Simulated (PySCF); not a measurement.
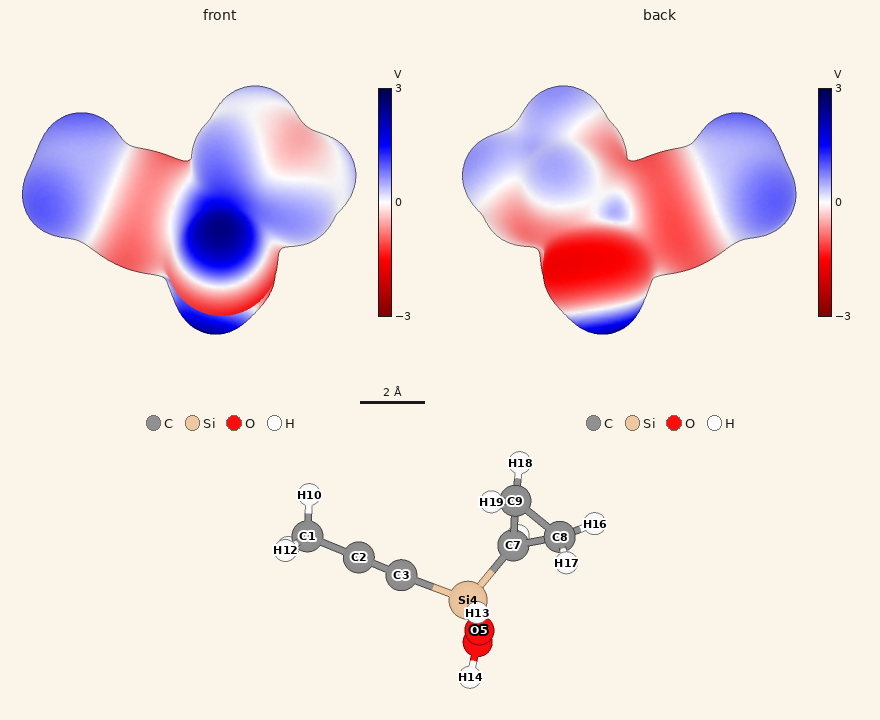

The picture shows: C$_{6}$H$_{10}$O$_{2}$Si. The electrostatic potential painted on the density surface at 0.002 e/bohr³, seen from the front and from behind; red is negative and blue positive. The bare structure is drawn below in the same view.

Geometry: GFN2-xTB.

All numbers below come from PBE0/pcSseg-1, SCF density, gas phase, non-relativistic in PySCF.

```xyz
19

C     3.7493    0.6968    0.5880
C     2.4208    0.5781    0.0289
C     1.3168    0.4821   -0.4431
Si   -0.3962    0.2717   -1.1263
O    -1.0782    1.7418   -1.3663
O    -0.3997   -0.4572   -2.5766
C    -1.3770   -0.8353    0.0359
C    -2.7515   -0.4462    0.5044
C    -1.6060   -0.4140    1.4602
H     3.7511    0.3388    1.6173
H     4.4515    0.1003    0.0059
H     4.0719    1.7377    0.5744
H    -1.2005    2.3337   -0.6313
H    -0.2959    0.0717   -3.3628
H    -1.2233   -1.8970   -0.1083
H    -3.4934   -1.2236    0.6170
H    -3.1646    0.4922    0.1642
H    -1.5581   -1.1676    2.2323
H    -1.2266    0.5467    1.7789
```

Q: Describe the electrostatic potential map.

A: The most negative region (about −1.6 V) lies over O6, the most positive (about +2.5 V) over H13. O6 is a likely acceptor of a hydrogen bond.

Cost: the PBE0/pcSseg-1 NMR shielding run behind this (19 atoms in its input) took 40 s of wall time on one thread of Intel Xeon 6975P-C, with a peak memory of 0.95 GiB. The host was shared with other jobs.
